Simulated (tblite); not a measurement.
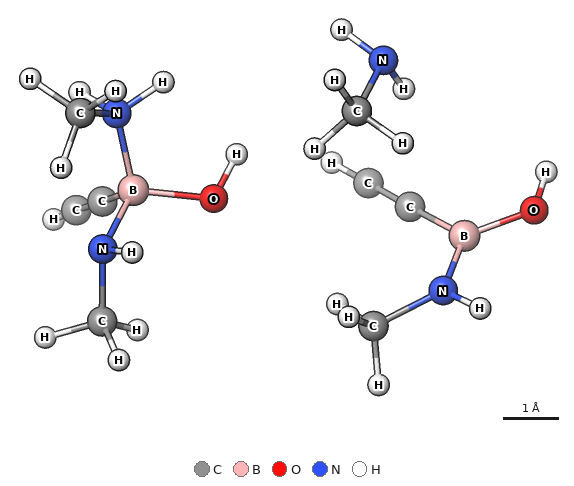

Two geometries of C4H11BN2O, drawn at one scale. One is the start of a relaxation, the other its converged end. A ball-and-stick model, seen from a free direction.

All numbers below come from GFN2-xTB geometry optimisation, gas phase (tblite 0.8.0). 

Q: Which one is relaxed?

A: The right one is the relaxed one. The atom that moves furthest after the best rigid fit is an H atom (2.23 Å). By element the largest moves are H 2.23 Å, N 1.29 Å, B 1.21 Å, O 0.67 Å, C 0.61 Å. Among the contacts that change: B–N 1.533 → 3.680 Å, B–O 1.485 → 1.367 Å, B–N 1.510 → 1.397 Å, H–N 1.069 → 1.009 Å. Bonds break: B–N (1.53 → 3.68 Å). Among the angles between lasting bonds that change: C–B–O 108.6° → 122.7°, C–B–N 108.2° → 119.9°, B–N–C 116.5° → 128.1°. Among other motions, groups turn about C–N by about 45°. Over 294 geometry steps the energy falls by 1.561 eV. The run took 3.2 s on 1 thread of Arm Neoverse N1, with other jobs on the host.
